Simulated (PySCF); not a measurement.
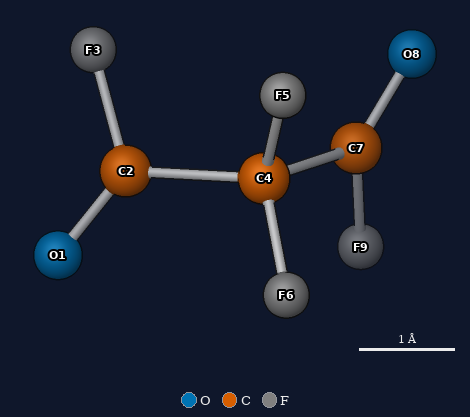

**Figure 1.** The structure as given in the input (ball-and-stick view, seen at a tilt; atoms are numbered from 1 in the order of the input). Bond lengths as drawn: C–C 1.55 Å, C–F 1.34 to 1.35 Å and C–O 1.17 Å.

## Spin–spin coupling calculation of C$_{3}$F$_{4}$O$_{2}$

The run: spin–spin coupling calculation of C$_{3}$F$_{4}$O$_{2}$, SMILES O=C(F)C(F)(F)C(=O)F. Method and program: BP86/pcJ-1 indirect spin-spin coupling, non-relativistic, gas phase (PySCF 2.14.0).

The geometry comes from this level: GFN2-xTB. Figures and captions count atoms from 1; the log counts them from 0 in places.

What the program printed
```
coarse grid: 9776 points
cycle   1  E = -663.6053838328  dE =  1.783e+00  |g| = 1.535e+00  |ddm| = 2.925e+00
cycle   2  E = -660.3683743080  dE =  3.237e+00  |g| = 4.454e+00  |ddm| = 3.439e+00
cycle   3  E = -663.9650951959  dE = -3.597e+00  |g| = 5.373e-01  |ddm| = 2.843e+00
cycle   4  E = -663.9814172412  dE = -1.632e-02  |g| = 4.274e-01  |ddm| = 5.028e-01
cycle   5  E = -664.0098984637  dE = -2.848e-02  |g| = 6.015e-02  |ddm| = 2.249e-01
cycle   6  E = -664.0106030354  dE = -7.046e-04  |g| = 1.618e-02  |ddm| = 4.983e-02
cycle   7  E = -664.0106523081  dE = -4.927e-05  |g| = 4.621e-03  |ddm| = 1.128e-02
cycle   8  E = -664.0106562108  dE = -3.903e-06  |g| = 1.357e-03  |ddm| = 3.341e-03
final grid: 102456 points
cycle   9  E = -664.1423664155  dE = -4.178e-04  |g| = 1.384e-02  |ddm| = 1.889e-02
cycle  10  E = -664.1421748980  dE =  1.915e-04  |g| = 3.500e-02  |ddm| = 2.303e-02
cycle  11  E = -664.1423872652  dE = -2.124e-04  |g| = 4.882e-03  |ddm| = 1.963e-02
cycle  12  E = -664.1423907143  dE = -3.449e-06  |g| = 2.297e-03  |ddm| = 3.566e-03
cycle  13  E = -664.1423913885  dE = -6.743e-07  |g| = 2.320e-04  |ddm| = 1.408e-03
cycle  14  E = -664.1423914523  dE = -6.380e-08  |g| = 1.076e-04  |ddm| = 1.838e-04
cycle  15  E = -664.1423914540  dE = -1.651e-09  |g| = 4.443e-05  |ddm| = 7.800e-05
cycle  16  E = -664.1423914542  dE = -2.299e-10  |g| = 2.352e-05  |ddm| = 3.407e-05
```

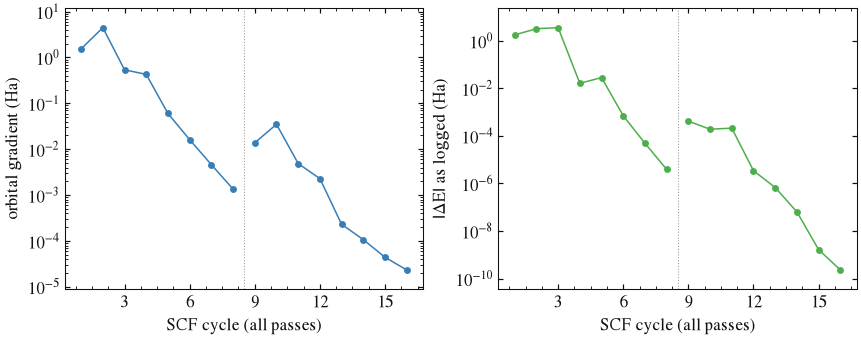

**Figure 2.** Convergence of the self-consistent field: orbital gradient and size of the energy change against the SCF cycle. The dotted line marks the change from a coarse to the final integration grid. The first 8 cycles use a coarse grid, the final grid takes over at cycle 9, and the field converges after 16 cycles in all.

```
converged SCF energy = -664.1423914542

Indirect spin-spin couplings (Hz)
  i      j    bonds     total        FC       PSO       DSO        SD
  0 O    1 C    1     30.913    23.677    11.462    -0.126    -4.099
  0 O    2 F    2     87.066     8.172    82.555     0.231    -3.892
  0 O    3 C    2     -2.670    -1.978    -0.089    -0.007    -0.596
  0 O    4 F    3      5.346     1.048     3.638     0.209     0.451
  0 O    5 F    3      1.888    -0.408     2.639    -0.025    -0.318
  0 O    6 C    3     -0.416    -0.239    -0.080     0.008    -0.105
  0 O    7 O    4      1.029     0.014     0.418    -0.028     0.625
  0 O    8 F    4      0.702    -0.277     1.791    -0.005    -0.807
  1 C    2 F    1   -481.698  -430.770   -51.888     1.200    -0.241
  1 C    3 C    1     78.226    78.051    -1.137     0.511     0.801
  1 C    4 F    2     28.751    30.719    -3.559     0.321     1.270
  1 C    5 F    2     30.245    30.671    -1.639     0.331     0.882
  1 C    6 C    2      8.075     8.163    -0.099     0.179    -0.168
  1 C    7 O    3     -0.415    -0.238    -0.079     0.008    -0.105
  1 C    8 F    3     -0.658    -1.399    -0.093     0.242     0.591
  2 F    3 C    2     78.135    78.297    -0.057     0.338    -0.443
  2 F    4 F    3    -21.825    -6.185   -15.341     0.462    -0.761
  2 F    5 F    3    -22.012   -25.240   -12.523    -1.418    17.168
  2 F    6 C    3     -0.623    -1.361    -0.090     0.240     0.588
  2 F    7 O    4      0.689    -0.275     1.777    -0.005    -0.808
  2 F    8 F    4      2.768    -2.371     3.246    -0.562     2.454
  3 C    4 F    1   -365.611  -355.500   -22.403     1.362    10.930
  3 C    5 F    1   -365.580  -355.500   -22.377     1.362    10.935
  3 C    6 C    1     78.287    78.113    -1.137     0.511     0.800
  3 C    7 O    2     -2.668    -1.977    -0.089    -0.007    -0.594
  3 C    8 F    2     78.167    78.347    -0.058     0.338    -0.461
  4 F    5 F    2    174.342   -20.817   101.261    -0.173    94.072
  4 F    6 C    2     30.234    30.651    -1.629     0.331     0.881
  4 F    7 O    3      1.872    -0.401     2.612    -0.025    -0.314
  4 F    8 F    3    -22.110   -25.329   -12.555    -1.419    17.194
  5 F    6 C    2     28.649    30.629    -3.564     0.321     1.264
  5 F    7 O    3      5.371     1.050     3.658     0.209     0.455
  5 F    8 F    3    -22.048    -6.439   -15.279     0.461    -0.791
  6 C    7 O    1     30.889    23.651    11.462    -0.126    -4.098
  6 C    8 F    1   -481.417  -430.512   -51.874     1.201    -0.232
  7 O    8 F    2     87.050     8.154    82.550     0.230    -3.884
```

This output came from the following input.

Input file
```
{"job": {"kind": "j", "xc": "BP86", "basis": "pcJ-1"}, "charge": 0, "multiplicity": 1}
O     -1.490852    -1.565794    -0.572528
C     -1.161350    -0.462615    -0.365405
F     -1.709208     0.592713    -0.978720
C     -0.036301     0.024516     0.584466
F     -0.455440     1.077980     1.312690
F      0.279983    -0.965234     1.442522
C      1.204160     0.439581    -0.247995
O      1.564008     1.523982    -0.498881
F      1.818561    -0.659134    -0.701330
```

The first line tells a small driver script what to run in PySCF; the rest is the geometry in Å.

Command:
```bash
OMP_NUM_THREADS=1 python <driver script> task.json out
```

Key numbers

| quantity | value |
| --- | --- |
| outcome | converged |
| total energy | −664.142391 hartree |
| HOMO | −8.36 eV |
| LUMO | −3.81 eV |
| dipole moment | 0.32 D |
| hardware | 1 CPU thread, shared host |
| wall time | 42 s |
| peak memory | 0.75 GiB |

Remarks

Settings chosen away from the usual ones: BP86/pcJ-1.

Hardware: one thread of Arm Neoverse V2. The machine was shared with other jobs.
